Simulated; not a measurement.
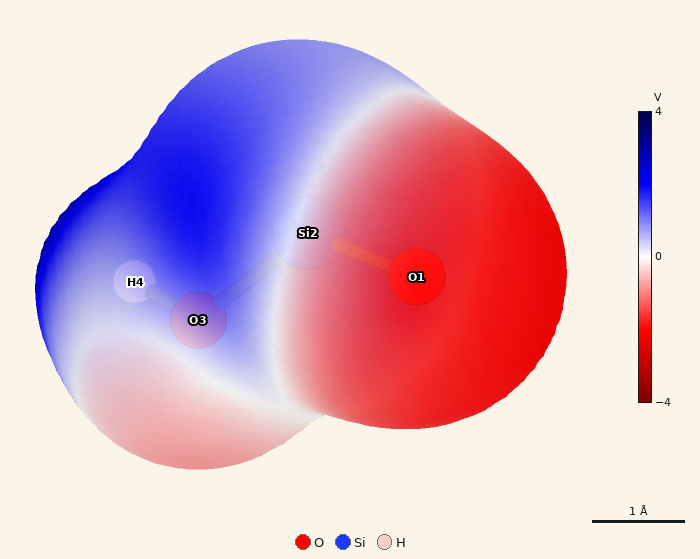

Figure. HO2Si (doublet). The electrostatic potential painted on the density surface at 0.002 e/bohr³, seen at a tilt; the colour scale runs from red (negative) to blue (positive).

Geometry: PBE0-D4/def2-TZVP.

Level of theory: UKS PBE0-D4/def2-TZVPP.

Which sites attract a positive test charge, and which a negative one?

Answer. A positive charge is drawn to the negative regions and a negative charge to the positive ones. The most negative region (about −2.1 V) lies over O1, the most positive (about +3.6 V) over H4. O1 is a likely acceptor of a hydrogen bond.

The PBE0-D4/def2-TZVPP run behind this (4 atoms in its input) needed 1.4 s (wall time) on 2 threads of Arm Neoverse V2. The host was shared, so the time is rough. The program was a development build.
